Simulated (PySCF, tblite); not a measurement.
# C₂H₆GeO₂: geometry, infrared bands, NMR shifts and spin-spin couplings

What infrared bands, NMR shifts and spin-spin couplings should C₂H₆GeO₂ (`CO[C](=O)[GeH3]`) show?

Programs: tblite 0.8.0 and PySCF 2.14.0, with density-fitted response routines of our own. Each step states its level of theory. These are calculated values for one molecule in the gas phase, unless marked as measured. Atoms count from 0, in the outputs and in this text.

### 1 Starting geometry

11 atoms, charge 0, multiplicity 1; geometry from: force field or distance geometry start.

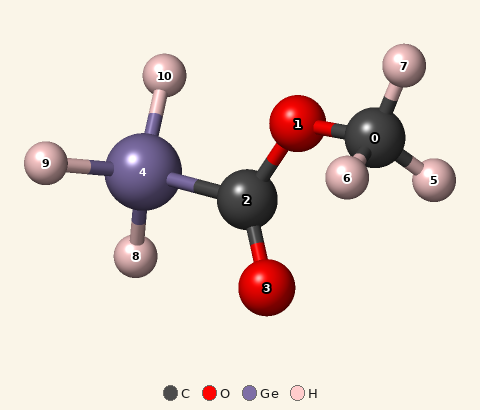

As it starts; carbon dark grey, oxygen red, germanium purple, hydrogen pink, atoms numbered.

### 2 Optimising the geometry with GFN2-xTB

What the job is given:

```
{"job": {"kind": "relax", "xc": "GFN2-xTB", "basis": "xTB"}, "charge": 0, "multiplicity": 1}
C      2.095000     0.100300     0.330900
O      0.684100     0.021800     0.573100
C     -0.250800     0.018600    -0.438400
O      0.089800     0.089900    -1.659200
Ge    -2.121000    -0.123400     0.004000
H      2.315600     1.052400    -0.196600
H      2.416100    -0.755900    -0.290000
H      2.638500     0.087200     1.301500
H     -2.956800     0.616400    -1.072100
H     -2.530100    -1.618200     0.035400
H     -2.375100     0.513700     1.385200
```

Command:

```bash
> OMP_NUM_THREADS=1 python probes_run.py task.json out
```

This one command runs all jobs of the session in turn.

Standard output:

```text
step      E/eV     max force
  0    -472.69653    4.803
  1    -472.85443    4.511
  2    -472.97921    0.706
  3    -473.00319    0.505
  4    -473.05746    0.571
  5    -473.06987    0.468
  6    -473.08826    0.324
  7    -473.09159    0.268
  8    -473.09902    0.149
  9    -473.10073    0.108
 10    -473.10209    0.101
 11    -473.10317    0.134
 12    -473.10498    0.144
 13    -473.10665    0.131
 14    -473.10793    0.086
 15    -473.10875    0.094
 16    -473.10953    0.090
 17    -473.11040    0.089
 18    -473.11120    0.091
 19    -473.11183    0.064
 20    -473.11235    0.073
 21    -473.11288    0.075
 22    -473.11346    0.073
 23    -473.11409    0.067
 24    -473.11469    0.079
 25    -473.11516    0.072
 26    -473.11552    0.048
 27    -473.11585    0.048
 28    -473.11628    0.060
 29    -473.11677    0.057
 30    -473.11714    0.042
 31    -473.11733    0.036
 32    -473.11746    0.036
 33    -473.11761    0.036
 34    -473.11777    0.031
 35    -473.11786    0.019
 36    -473.11789    0.010
```

Along the way: (not every step is listed)

| step | energy from step 0 (eV) | largest force (eV/Å) |
| --- | --- | --- |
| 0 | 0.0000 | 4.8030 |
| 1 | -0.1579 | 4.5114 |
| 2 | -0.2827 | 0.7061 |
| 3 | -0.3067 | 0.5053 |
| 4 | -0.3609 | 0.5707 |
| 5 | -0.3733 | 0.4685 |
| 6 | -0.3917 | 0.3241 |
| 7 | -0.3951 | 0.2682 |
| 8 | -0.4025 | 0.1485 |
| 10 | -0.4056 | 0.1011 |
| 12 | -0.4085 | 0.1440 |
| 14 | -0.4114 | 0.0860 |
| 16 | -0.4130 | 0.0904 |
| 18 | -0.4147 | 0.0907 |
| 20 | -0.4158 | 0.0728 |
| 22 | -0.4169 | 0.0731 |
| 24 | -0.4182 | 0.0790 |
| 26 | -0.4190 | 0.0476 |
| 28 | -0.4198 | 0.0597 |
| 30 | -0.4206 | 0.0418 |
| 31 | -0.4208 | 0.0357 |
| 32 | -0.4209 | 0.0363 |
| 33 | -0.4211 | 0.0359 |
| 34 | -0.4212 | 0.0313 |
| 35 | -0.4213 | 0.0194 |
| 36 | -0.4214 | 0.0102 |

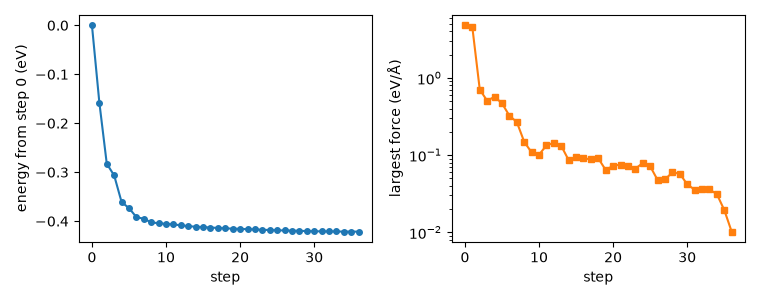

Energy and largest force along the relaxation.

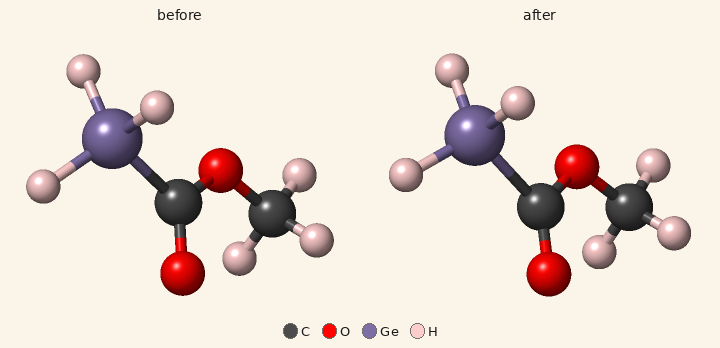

The geometry before (left) and after (right).

Distances of close pairs at the start and the end, largest changes first:

| bond | before (Å) | after (Å) | change (Å) |
| --- | --- | --- | --- |
| C2–O3 | 1.269 | 1.199 | -0.070 |
| Ge4–H8 | 1.550 | 1.491 | -0.059 |
| Ge4–H9 | 1.550 | 1.493 | -0.057 |
| C2–Ge4 | 1.927 | 1.980 | +0.053 |
| Ge4–H10 | 1.542 | 1.491 | -0.051 |
| O1–C2 | 1.377 | 1.330 | -0.047 |
| C0–H7 | 1.112 | 1.087 | -0.026 |
| C0–H5 | 1.111 | 1.091 | -0.019 |

The next job starts from the end point, and lists it.

### 3 Vibrational analysis with GFN2-xTB

What the job is given:

```
{"job": {"kind": "ir", "xc": "GFN2-xTB", "basis": "xTB"}, "charge": 0, "multiplicity": 1}
C      2.000325     0.099094     0.332811
O      0.588365     0.031631     0.521343
C     -0.171597     0.036882    -0.570042
O      0.245801     0.099619    -1.692693
Ge    -2.059491    -0.109377     0.009856
H      2.263205     1.023953    -0.183580
H      2.338143    -0.747571    -0.267273
H      2.447273     0.071973     1.323067
H     -2.975906     0.563239    -0.954888
H     -2.460873    -1.545914     0.083945
H     -2.209821     0.479140     1.371491
```

Standard output:

```text
mode    cm-1     km/mol
  1     -19.7      0.34
  2      39.8      0.13
  3     149.0      0.86
  4     158.3      1.21
  5     286.3     18.60
  6     335.2     12.33
  7     404.8     60.06
  8     504.8     73.86
  9     612.8     11.36
 10     731.9    424.89
 11     781.0     27.51
 12     835.2    105.95
 13     858.1     93.67
 14     970.8     24.26
 15    1113.5    149.21
 16    1117.0      4.31
 17    1155.6     51.28
 18    1381.3      5.04
 19    1440.4      9.06
 20    1459.5      4.16
 21    1758.3    372.37
 22    2008.6     88.75
 23    2091.5    414.42
 24    2107.9    445.21
 25    2986.0     12.62
 26    2995.5     11.79
 27    3046.9      6.77
```

Which atoms move in the most intense modes:

| cm⁻¹ | km/mol | atoms |
| --- | --- | --- |
| 732 | 424.9 | H10 29 %, H8 28 %, H9 23 %, C2 11 % |
| 835 | 106.0 | H10 44 %, H8 33 %, H9 20 % |
| 858 | 93.7 | H9 51 %, H8 31 %, H10 17 % |
| 1114 | 149.2 | C2 37 %, O1 33 %, C0 13 % |
| 1758 | 372.4 | C2 60 %, O3 39 % |
| 2009 | 88.8 | H9 41 %, H10 31 %, H8 28 % |
| 2092 | 414.4 | H9 58 %, H10 23 %, H8 18 % |
| 2108 | 445.2 | H8 53 %, H10 45 % |

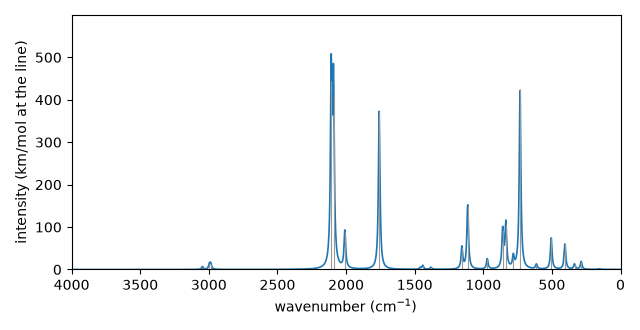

The infrared spectrum from these modes, unscaled. Lines are broadened to a width of 14 cm⁻¹ (Lorentzian).

### 4 NMR shieldings: PBE0/pcSseg-1

The job, as its differences from that of step 3:

```diff
@@ -1,2 +1,2 @@
-{"job": {"kind": "ir", "xc": "GFN2-xTB", "basis": "xTB"}, "charge": 0, "multiplicity": 1}
+{"job": {"kind": "nmr", "xc": "PBE0", "basis": "pcSseg-1"}, "charge": 0, "multiplicity": 1}
 C      2.000325     0.099094     0.332811
```

Level: GIAO PBE0/pcSseg-1 NMR shielding, non-relativistic, gas phase.

Standard output:

```text
coarse grid: 42968 points
cycle   1  E = -2306.3383129992  dE =  1.408e-02  |g| = 1.168e+00  |ddm| = 3.026e+00
cycle   2  E = -2305.9467193882  dE =  3.916e-01  |g| = 1.821e+00  |ddm| = 1.586e+00
cycle   3  E = -2306.4668038279  dE = -5.201e-01  |g| = 4.326e-01  |ddm| = 1.268e+00
cycle   4  E = -2306.4975669972  dE = -3.076e-02  |g| = 1.255e-01  |ddm| = 2.899e-01
cycle   5  E = -2306.4998884695  dE = -2.321e-03  |g| = 3.999e-02  |ddm| = 8.017e-02
cycle   6  E = -2306.5001236415  dE = -2.352e-04  |g| = 8.472e-03  |ddm| = 2.201e-02
cycle   7  E = -2306.5001337148  dE = -1.007e-05  |g| = 1.266e-03  |ddm| = 6.430e-03
cycle   8  E = -2306.5001340386  dE = -3.239e-07  |g| = 2.142e-04  |ddm| = 1.161e-03
final grid: 90104 points
cycle   9  E = -2306.5001565103  dE = -5.447e-09  |g| = 3.224e-04  |ddm| = 8.032e-04
cycle  10  E = -2306.5001564556  dE =  5.477e-08  |g| = 6.390e-04  |ddm| = 5.943e-04
cycle  11  E = -2306.5001565300  dE = -7.446e-08  |g| = 6.759e-05  |ddm| = 3.818e-04
cycle  12  E = -2306.5001565310  dE = -9.272e-10  |g| = 9.023e-06  |ddm| = 5.274e-05
converged SCF energy = -2306.5001565310

GIAO shielding tensors (ppm)
atom      isotropic    diamagn.    paramagn.     s11        s22        s33       span
  0 C      134.132     244.987    -110.855    102.634    120.942    178.818     76.185
  1 O      113.485     401.680    -288.195    -82.824    208.746    214.533    297.356
  2 C        3.643     253.656    -250.013    -94.617     39.065     66.482    161.099
  3 O     -173.963     403.790    -577.753   -535.919   -257.186    271.217    807.136
  4 Ge    1607.966    2753.929   -1145.962   1510.012   1629.555   1684.333    174.321
  5 H       27.747      29.320      -1.574     23.867     25.700     33.673      9.807
  6 H       27.742      29.389      -1.648     23.883     25.739     33.604      9.720
  7 H       28.010      28.856      -0.847     24.358     26.531     33.140      8.782
  8 H       28.065      27.955       0.109     21.522     23.003     39.669     18.147
  9 H       27.872      28.153      -0.281     21.928     22.863     38.826     16.897
 10 H       27.838      28.540      -0.703     20.877     23.664     38.972     18.095
```

Wall time 14 s (1 thread of Intel Xeon Platinum 8488C, shared host); peak memory 0.65 GiB.

Shifts follow as δ = σ(reference) − σ, with reference shieldings (ppm) from runs at the same level and on the same kind of geometry: ¹H TMS 31.72, ¹³C TMS 186.9, ¹⁷O H2O 336.1, ⁷³Ge GeMe4 1331. The references are single molecules in the gas phase, so shifts against H2O, NH3, PH3, H3PO4 or CFCl3 are not on the usual liquid scales and can be off by tens of ppm. Atoms listed in one row are averaged.

| atoms | environment | σ (ppm) | δ (ppm) |
| --- | --- | --- | --- |
| C2 | carbonyl carbon | 3.6 | 183.3 |
| C0 | methyl carbon bonded to O | 134.1 | 52.8 |
| H5, H6, H7 | hydrogen on a methyl carbon bonded to O | 27.83 | 3.88 |
| H8, H9, H10 | hydrogen on a germanium bonded to C | 27.92 | 3.79 |
| O3 | ester carbonyl oxygen | -174.0 | 510.0 |
| O1 | ester alkoxy oxygen | 113.5 | 222.6 |
| Ge4 | germanium bonded to C, 3 H | 1608 | -277 |

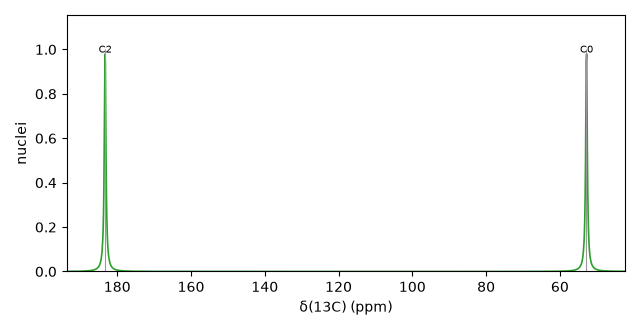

¹³C lines at the computed shifts, without couplings. Lines are broadened to a width of 0.52 ppm (Lorentzian).

The run also stored atomic charges by several schemes (e):

| atoms | Mulliken | IAO | Hirshfeld | ESP fit |
| --- | --- | --- | --- | --- |
| C0 | -0.04 | -0.22 | -0.03 | -0.24 |
| O1 | -0.46 | -0.33 | -0.10 | -0.31 |
| C2 | 0.20 | 0.31 | 0.13 | 0.62 |
| O3 | -0.40 | -0.44 | -0.26 | -0.51 |
| Ge4 | 0.33 | 0.45 | 0.30 | 0.07 |

Mulliken charges:

| atom | value (e) |
| --- | --- |
| C0 | -0.04 |
| O1 | -0.46 |
| C2 | 0.20 |
| O3 | -0.40 |
| Ge4 | 0.33 |
| H5 | 0.12 |
| H6 | 0.12 |
| H7 | 0.13 |
| H8 | 0.00 |
| H9 | -0.01 |
| H10 | -0.01 |

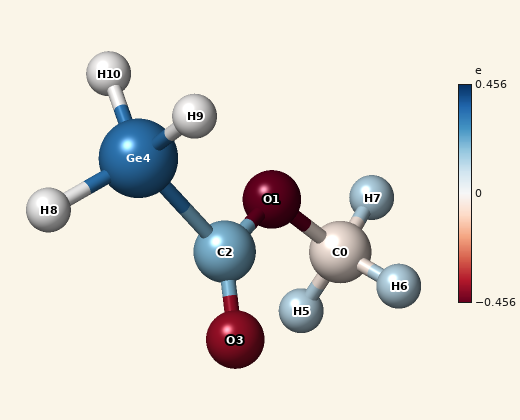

Mulliken charges, as colours on the atoms.

Mayer bond orders: C0–O1 0.85, O1–C2 1.07, C2–O3 1.90, C2–Ge4 0.75.

### 5 J couplings: B3LYP/pcSseg-1+pcJ-1

The job, as its differences from that of step 4:

```diff
@@ -1,2 +1,2 @@
-{"job": {"kind": "nmr", "xc": "PBE0", "basis": "pcSseg-1"}, "charge": 0, "multiplicity": 1}
+{"job": {"kind": "j", "xc": "B3LYP", "basis": "pcJ-1"}, "charge": 0, "multiplicity": 1}
 C      2.000325     0.099094     0.332811
```

Method: B3LYP/pcJ-1 Ge:pcSseg-1 indirect spin-spin coupling, non-relativistic, gas phase.

Standard output:

```text
coarse grid: 42968 points
cycle   1  E = -2306.9195655612  dE = -2.885e-03  |g| = 1.267e+00  |ddm| = 2.853e+00
cycle   2  E = -2306.3673843943  dE =  5.522e-01  |g| = 2.105e+00  |ddm| = 1.826e+00
cycle   3  E = -2307.0567247195  dE = -6.893e-01  |g| = 5.268e-01  |ddm| = 1.514e+00
cycle   4  E = -2307.1011753748  dE = -4.445e-02  |g| = 1.609e-01  |ddm| = 3.479e-01
cycle   5  E = -2307.1048312328  dE = -3.656e-03  |g| = 5.804e-02  |ddm| = 1.045e-01
cycle   6  E = -2307.1053076036  dE = -4.764e-04  |g| = 1.206e-02  |ddm| = 3.055e-02
cycle   7  E = -2307.1053290591  dE = -2.146e-05  |g| = 1.831e-03  |ddm| = 9.907e-03
cycle   8  E = -2307.1053297134  dE = -6.543e-07  |g| = 3.705e-04  |ddm| = 1.583e-03
final grid: 90104 points
cycle   9  E = -2307.1053229641  dE = -2.625e-09  |g| = 4.861e-04  |ddm| = 1.040e-03
cycle  10  E = -2307.1053228882  dE =  7.589e-08  |g| = 8.043e-04  |ddm| = 9.447e-04
cycle  11  E = -2307.1053230076  dE = -1.194e-07  |g| = 1.856e-04  |ddm| = 5.763e-04
cycle  12  E = -2307.1053230140  dE = -6.398e-09  |g| = 1.394e-05  |ddm| = 1.149e-04
cycle  13  E = -2307.1053230140  dE = -2.456e-11  |g| = 2.724e-06  |ddm| = 8.760e-06
converged SCF energy = -2307.1053230140

Indirect spin-spin couplings (Hz)
  i      j    bonds     total        FC       PSO       DSO        SD
  0 C    1 O    1     23.834    25.072    -1.110    -0.129         -
  0 C    2 C    2     -3.906    -3.560    -0.344    -0.002         -
  0 C    3 O    3     -2.396    -2.653     0.261    -0.004         -
  0 C    5 H    1    150.670   149.732     0.143     0.795         -
  0 C    6 H    1    150.624   149.688     0.139     0.796         -
  0 C    7 H    1    154.711   153.799     0.178     0.734         -
  0 C    8 H    4      1.559     1.792     0.256    -0.490         -
  1 O    2 C    1     50.722    42.855     8.079    -0.213         -
  1 O    5 H    2     -2.381    -1.679    -0.774     0.072         -
  1 O    6 H    2     -2.401    -1.694    -0.780     0.073         -
  1 O    7 H    2    -15.231   -14.629    -0.617     0.015         -
  1 O    8 H    3    -11.198   -11.512    -0.118     0.432         -
  1 O    9 H    3     -1.052    -1.209    -0.014     0.171         -
  1 O   10 H    3      0.884     0.850     0.153    -0.119         -
  2 C    3 O    1     35.884    21.156    14.871    -0.143         -
  2 C    5 H    3      2.090     2.216    -0.206     0.080         -
  2 C    6 H    3      2.132     2.257    -0.213     0.089         -
  2 C    7 H    3      9.756     9.757     0.478    -0.479         -
  2 C    8 H    2     11.901    12.480    -0.113    -0.466         -
  2 C    9 H    2      7.745     8.209    -0.056    -0.408         -
  2 C   10 H    2      7.883     8.391    -0.078    -0.429         -
  3 O    5 H    4     -0.202    -0.416     0.310    -0.096         -
  3 O    6 H    4     -0.214    -0.425     0.312    -0.101         -
  3 O    7 H    4     -0.465    -0.655    -0.057     0.247         -
  3 O    8 H    3      0.308     0.208     0.018     0.081         -
  3 O    9 H    3     -0.600    -0.745    -0.094     0.239         -
  3 O   10 H    3     -2.245    -2.583    -0.085     0.424         -
  5 H    6 H    2    -13.124   -13.275     2.446    -2.295         -
  5 H    7 H    2    -10.746   -10.831     2.745    -2.660         -
  5 H    8 H    5     -0.455     0.126     0.642    -1.223         -
  5 H    9 H    5     -0.323     0.327     0.985    -1.636         -
  6 H    7 H    2    -10.639   -10.725     2.748    -2.662         -
  6 H    8 H    5     -1.006    -0.221     0.877    -1.662         -
  6 H    9 H    5      0.348     0.574     0.400    -0.626         -
  6 H   10 H    5     -0.192     0.146     0.939    -1.277         -
  7 H    8 H    5     -0.889    -0.065     0.952    -1.775         -
  7 H    9 H    5     -0.348     0.013     0.690    -1.051         -
  8 H    9 H    2      2.084     5.422     1.182    -4.520         -
  8 H   10 H    2      9.717    13.524     1.301    -5.108         -
  9 H   10 H    2      1.955     5.349     1.168    -4.562         -
```

Wall time 25 s (1 thread of Intel Xeon Platinum 8488C, shared host); peak memory 0.86 GiB.

Couplings of 1 Hz or more, nine at most for each number of bonds, with means over like pairs (isotopes 13C, 1H, 17O):

| pair | bonds | J (Hz) | Fermi contact (Hz) | dihedral (°) |
| --- | --- | --- | --- | --- |
| C0–H5 | 1 | 152.0 | 151.1 | – |
| O1–C2 | 1 | 50.7 | 42.9 | – |
| C2–O3 | 1 | 35.9 | 21.2 | – |
| C0–O1 | 1 | 23.8 | 25.1 | – |
| H5–H6 | 2 | -11.5 | -11.6 | – |
| C2–H8 | 2 | 9.2 | 9.7 | – |
| O1–H5 | 2 | -6.7 | -6.0 | – |
| H8–H9 | 2 | 4.6 | 8.1 | – |
| C0–C2 | 2 | -3.9 | -3.6 | – |
| C2–H5 | 3 | 4.7 | 4.7 | – |
| O1–H8 | 3 | -3.8 | -4.0 | – |
| C0–O3 | 3 | -2.4 | -2.7 | 0 |

The spin-dipole term was not solved, so all couplings lack that part.

The response was solved for the nuclei of C, H alone, so couplings that need other nuclei can be missing.

Quadrupole couplings from the field gradients of the same density:

| atom | isotope | eQq/h (MHz) | η |
| --- | --- | --- | --- |
| Ge4 | 73Ge | -28.4 | 0.17 |
| O1 | 17O | -10.1 | 0.29 |
| O3 | 17O | 9.265 | 0.30 |

Joined with the shifts from before (PBE0/pcSseg-1, unscaled), the couplings predict the line list below for 500 MHz.

¹H NMR δ 3.88 (s, 3H), 3.79 (s, 3H).

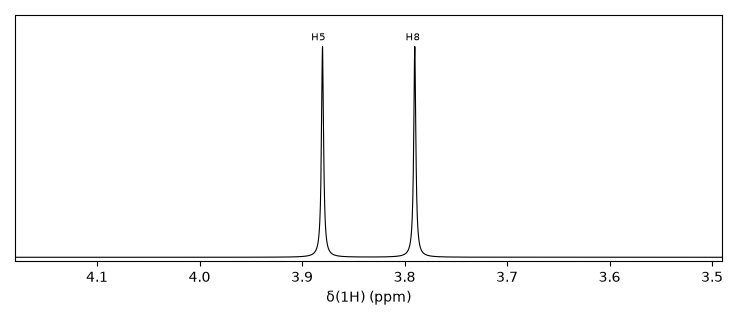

Simulated proton spectrum at 500 MHz, by exact diagonalisation of each spin system; lines 1.2 Hz wide, exchangeable protons uncoupled.

### 6 What came out

```
                                                              quantity                    value
                             strongest single infrared mode (GFN2-xTB)    2108 cm⁻¹, 445 km/mol
                                          zero-point energy (GFN2-xTB)            44.8 kcal/mol
                                ¹³C shifts against TMS (PBE0/pcSseg-1)          183.3, 52.8 ppm
¹H shifts against TMS (PBE0/pcSseg-1, means over atoms taken as alike)           3.88, 3.79 ppm
                                ¹⁷O shifts against H2O (PBE0/pcSseg-1)         510.0, 222.6 ppm
                             ⁷³Ge shifts against GeMe4 (PBE0/pcSseg-1)                 -277 ppm
                  largest coupling of the table (B3LYP/pcSseg-1+pcJ-1)  ¹J(C,H) C0–H5, 152.0 Hz
```

**Reading.** The optimisation took 36 steps and gained 0.421 eV; among the close pairs (by a distance rule), C2–O3 changed most, from 1.269 to 1.199 Å. The lowest mode is slightly imaginary (20i cm⁻¹), a soft motion within the noise of the Hessian, so the minimum is not strictly shown. The strongest single mode, at 2108 cm⁻¹, moves mainly H8 and H10. GFN2-xTB is a fitted tight-binding method: band positions and strengths are rough. Its intensities can rank the bands wrongly. H5, H6, H7 (mean) (hydrogen on a methyl carbon bonded to O) lies farthest downfield among hydrogen, at 3.88 ppm; its carbon carries O, an electronegative neighbour. At PBE0/pcSseg-1: Shielding is most anisotropic at O3 (span 807 ppm, paramagnetic term -578 ppm). In the run at B3LYP/pcSseg-1+pcJ-1, the largest coupling of the table is C0–H5 (mean over like pairs), 152.0 Hz, of which the Fermi-contact term gives 151.1 Hz. Spin-orbit coupling is left out, which matters for shieldings and couplings at and beside the heavy atoms.
